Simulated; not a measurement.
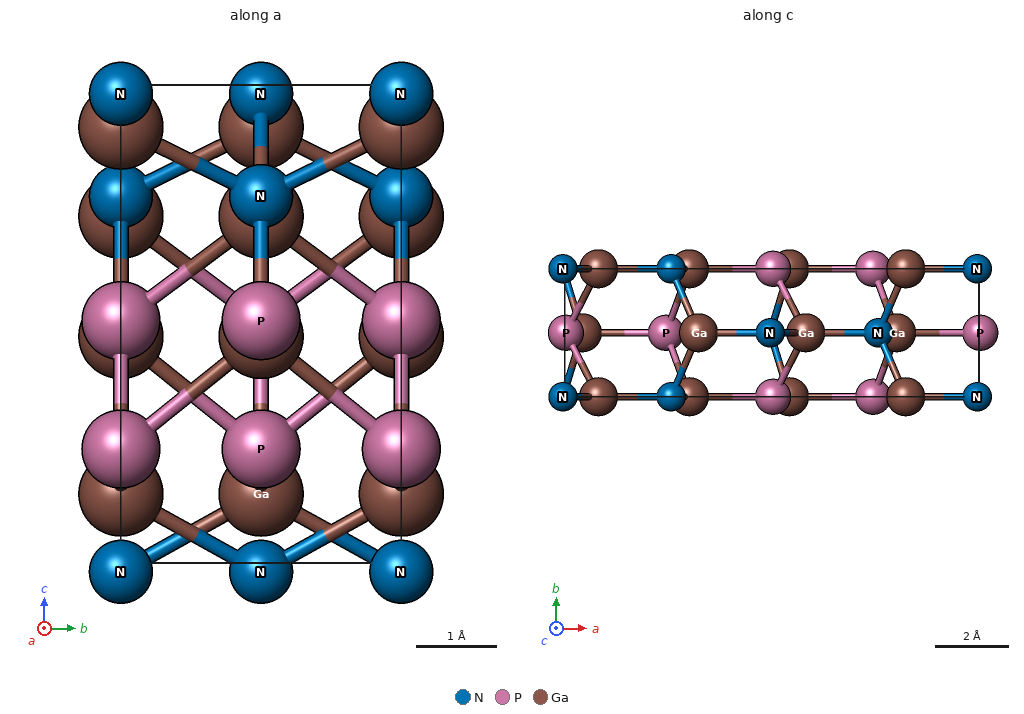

The image is a ball-and-stick drawing of a crystal, viewed along the a axis and along the c axis. One conventional unit cell is framed, with atoms on its boundary repeated.

Ga2PN, space group Cm (No. 8), a = 11.61 Å, b = 3.52 Å, c = 6.11 Å, α = 90.00°, β = 100.67°, γ = 90.00°.

Level of theory and settings: unnamed code, difference of finished runs, DFT, r2SCAN, plane waves, PAW, a cutoff energy of 500 eV.

**Does it come out as a metal, or with a gap?**

A semiconductor at this level, with a gap of 0.63 eV.

The structure was taken from a structure type filled with these elements by a generator (whether the compound takes this form wasn't checked). Earlier steps of the study, as a rule a relaxation of our own, may have changed the cell and positions, so they can lie some per cent off the listed ones. It was run through an electronic-structure code as a DFT input.
